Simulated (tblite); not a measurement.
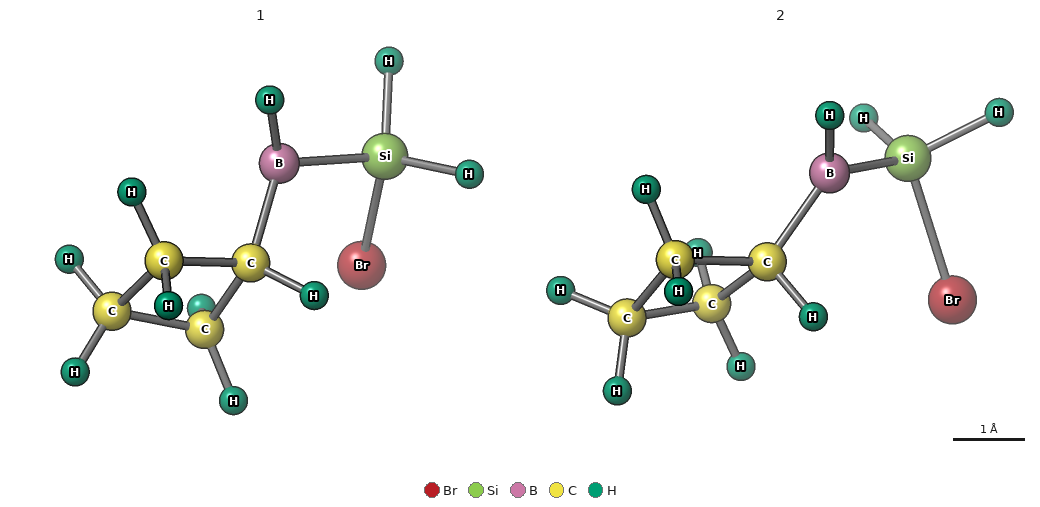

Two geometries of C4H10BBrSi, drawn at one scale. One is the start of a relaxation, the other its converged end. Style: ball-and-stick. Shown from a free direction.

Method: GFN2-xTB geometry optimisation, gas phase in tblite 0.8.0. 

Q: Which of the two is the end point?

A: Structure 2 is the relaxed one. The energy falls by 76.0 kJ/mol in 127 geometry steps. The largest move after the best rigid fit is that of the Br atom, 1.42 Å. By element the largest moves are Br 1.42 Å, H 1.19 Å, B 0.63 Å, C 0.46 Å, Si 0.08 Å. Near-neighbour distances that change, for instance: C–C 1.496 → 1.552 Å, C–H 1.132 → 1.088 Å, B–C 1.590 → 1.560 Å, C–C 1.508 → 1.535 Å. Among the angles between lasting bonds that change: B–Si–H 106.5° → 118.7°, Br–Si–H 112.7° → 100.4°, Br–Si–H 113.0° → 101.3°. Among other motions, torsion angles change about C–C by about 25°, C–C by about 25°, C–C by about 25°. Cost: 1.6 s on 1 thread of Arm Neoverse N1, on a shared host.
